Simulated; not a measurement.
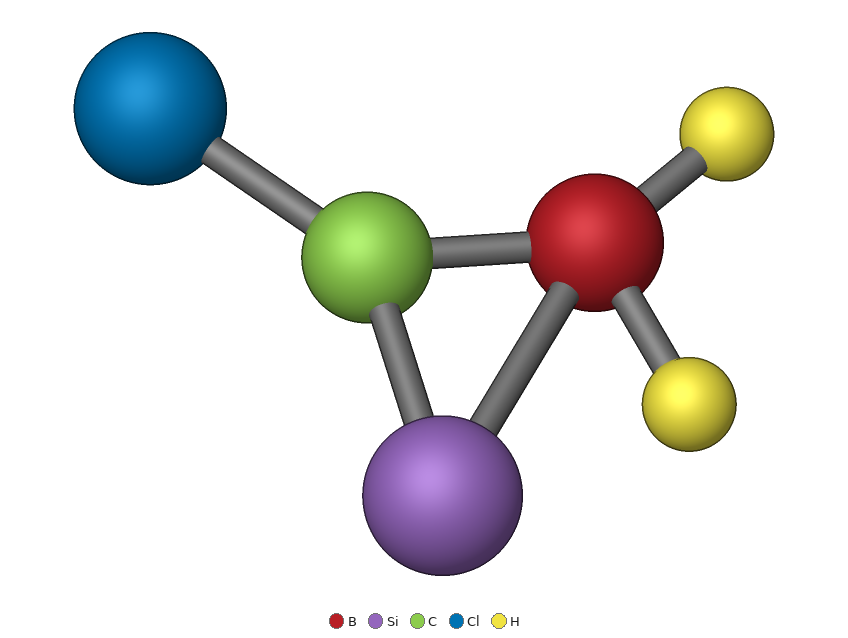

Every bond is drawn as one stick, whatever its order.

The computed structure is the end point of a PBE-D4/def2-SVP optimisation. No frequency run is at hand to confirm it as a minimum.

Which formula does it have?

CH₂BClSi, 6 atoms: 1 carbon, 2 hydrogen, 1 boron, 1 chlorine and 1 silicon.

How many sets of symmetry-equivalent atoms are there?

6: 1 B, 1 Si, 1 C, 1 Cl, 1 H, 1 H.

Which point group does it belong to?

Cs.

How many bonds of each kind are drawn?

2 B–H, 1 B–Si, 1 C–Si, 1 C–Cl, 1 C–B. Sticks follow a distance rule.

Time and hardware: the calculation behind this (6 atoms in its input) needed 14 s of wall time on 2 threads of Intel Xeon Platinum 8175M. The host was shared, so the time is rough. The program was a development build.
